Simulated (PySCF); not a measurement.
System: C₃H₄FNO (SMILES C=C(F)C(N)=O).

Input

```
{"job": {"kind": "uv", "xc": "PBE0", "basis": "def2-SVPD", "nstates": 6, "ntriplets": 2}, "charge": 0, "multiplicity": 1}
C     -1.805622     0.188595     0.265959
C     -0.545561     0.413418    -0.064172
F     -0.168479     1.598047    -0.607559
C      0.561680    -0.574443     0.119895
N      1.773183    -0.138656    -0.283856
O      0.364325    -1.671897     0.594016
H     -2.063871    -0.762128     0.694316
H     -2.576866     0.923363     0.120318
H      2.565528    -0.751128    -0.190154
H      1.904565     0.779483    -0.671292
```

Command:

```sh
OMP_NUM_THREADS=1 python probes_run.py task.json out
```

Geometry: GFN2-xTB.

The calculation used PBE0/def2-SVPD, SCF density, gas phase in PySCF 2.14.0.

Q: What can the converged electron density and electron localisation function tell about the bonding?

A: C–O (1.21 Å): ρ is about 3.3 e/Å³ halfway; the ELF peaks at about 0.85 between the atoms; a short, multiple covalent bond.
C–C (1.32 Å): the density is about 2.4 e/Å³ at the midpoint; the ELF peaks at about 0.95 between the atoms; a multiple bond.
C–N (1.35 Å): ρ at the midpoint is about 2.4 e/Å³; the ELF peaks at about 0.90 between the atoms; localised, covalent bonding.
C–F (1.36 Å): ρ at the midpoint is about 2.2 e/Å³, with its minimum of 1.7 e/Å³ about 0.5 Å from C; the ELF peaks at about 0.85 between the atoms: a polar covalent bond.

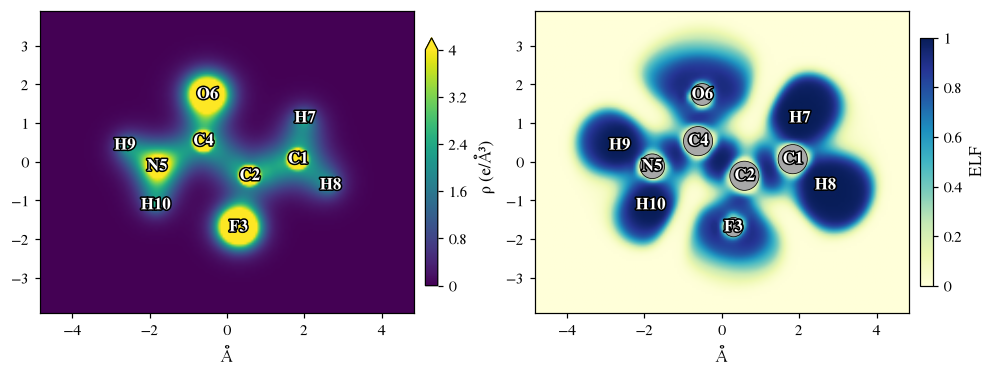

Computed electron density and electron localisation function on the molecular plane, in this order. Grey discs cover the atomic cores in the ELF map. 

Cost: the TDDFT PBE0/def2-SVPD run behind this (10 atoms in its input) took 17 s on one thread of Arm Neoverse V1, with a peak memory of 0.67 GiB. The host was shared with other jobs, which can slow a run.
